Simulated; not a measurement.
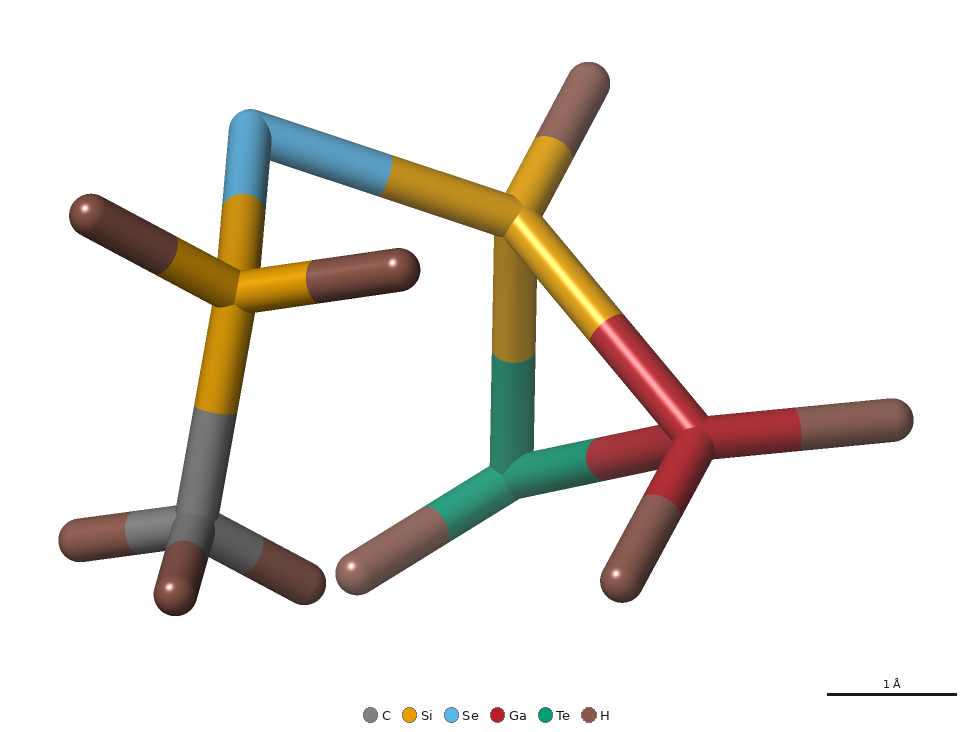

The structure as it stands in the input.

Input:

```yaml
crystal:
  periodic: [false, false, false]
  atoms:
    - {symbol: C, position_ang: [-0.526777, -2.020106, -0.146669]}
    - {symbol: Si, position_ang: [1.233782, -1.491749, -0.446806]}
    - {symbol: Se, position_ang: [2.060556, -0.185140, 1.247008]}
    - {symbol: Si, position_ang: [0.947206, 1.697180, 0.666379]}
    - {symbol: Ga, position_ang: [-0.762635, 2.094162, -0.928129]}
    - {symbol: Te, position_ang: [-1.323920, 1.998979, 1.945031]}
    - {symbol: H, position_ang: [-1.200784, -1.162192, -0.181119]}
    - {symbol: H, position_ang: [-0.840034, -2.725601, -0.921560]}
    - {symbol: H, position_ang: [-0.622816, -2.507284, 0.825629]}
    - {symbol: H, position_ang: [1.360204, -0.749302, -1.726629]}
    - {symbol: H, position_ang: [2.144498, -2.665946, -0.459788]}
    - {symbol: H, position_ang: [1.705523, 2.844185, 1.232971]}
    - {symbol: H, position_ang: [-1.555022, 0.885605, -1.517926]}
    - {symbol: H, position_ang: [-0.939823, 3.593277, -1.330425]}
    - {symbol: H, position_ang: [-1.679959, 0.393923, 1.742034]}
basis:
  gaussian: {orbitals: def2-SVP}
hamiltonian: {xc: {name: r2SCAN}, dispersion: d4}
md: {timestep: 2 fs, n_steps: 50, ensemble: nvt_langevin, temperature: 300, initial_velocities: maxwell_boltzmann, friction: 0.01, seed: 709}
```

Command:

```sh
dft run in.yaml --threads 4 --pin off --events-out ev --progress --plain --max-ram 66560MiB --backend cuda --devices 0, --max-vram 37GiB
```

Output (its end):

```
mean field -141941.74340396 eV, -5216.2628585264 hartree, gradient 1.4e-5 eV, S^2 0.000000; 1 other end points of the search recorded, 0 dependent functions left out
the calculation of the forces begins
reference -141941.74341778 eV, -5216.2628590343 hartree; 66, 66 occupied and 119, 119 virtual orbitals, 2093 factors
md step    50: t =   100.00 fs  T =   277.6 K  F+E_penalty+E_count = -141941.89758346 eV  E_kin = 0.538335 eV  (31 SCF iters, 3 dispersion substeps)
Total energy: -141941.89759728 eV, -5216.2685250265 hartree
Atom 0 at    -0.531015    -1.820899     0.134196 Å, force    -0.189593    -0.472495     0.267645 eV/Å
Atom 1 at     1.325076    -1.689237    -0.064478 Å, force    -0.243503     0.710906     0.255068 eV/Å
Atom 2 at     2.181194    -0.062937     1.368831 Å, force    -0.035232    -0.004358    -0.002715 eV/Å
Atom 3 at     0.912356     1.718353     0.663631 Å, force    -0.254741    -0.696502     0.112305 eV/Å
Atom 4 at    -0.791127     1.913897    -0.984723 Å, force     0.140285     0.617499     0.618050 eV/Å
Atom 5 at    -1.437499     2.002136     1.938075 Å, force    -0.149568    -0.903621    -0.214781 eV/Å
Atom 6 at    -1.087422    -0.893894    -0.091588 Å, force     0.076435    -0.323820    -0.246048 eV/Å
Atom 7 at    -0.843662    -2.672482    -0.497329 Å, force    -0.232026     0.317524    -0.326201 eV/Å
Atom 8 at    -0.838006    -2.149943     1.145737 Å, force     0.351317     0.216880     0.045167 eV/Å
Atom 9 at     1.758958    -1.318036    -1.435876 Å, force    -0.129592     0.005419    -0.180229 eV/Å
Atom 10 at     1.928008    -2.988797     0.270999 Å, force     0.299022    -0.235511     0.228223 eV/Å
Atom 11 at     1.490291     2.925734     1.300678 Å, force     0.241827     0.177125    -0.091556 eV/Å
Atom 12 at    -1.614576     0.743253    -1.507781 Å, force    -0.126052    -0.314913    -0.242211 eV/Å
Atom 13 at    -1.000895     3.436244    -1.211024 Å, force    -0.028306     0.087139    -0.269070 eV/Å
Atom 14 at    -1.866004     0.334639     1.843511 Å, force     0.279726     0.818726     0.046354 eV/Å
Dipole moment:    -0.111063    -0.298794    -0.118628 e Å
```

Self-consistency was reached.

Time and hardware: the run behind this (15 atoms in its input) needed 72 s of wall time on one NVIDIA H100 GPU, with 4 threads of AMD EPYC 7R13. The host and GPU were shared, so the time is rough. The program was a development build.
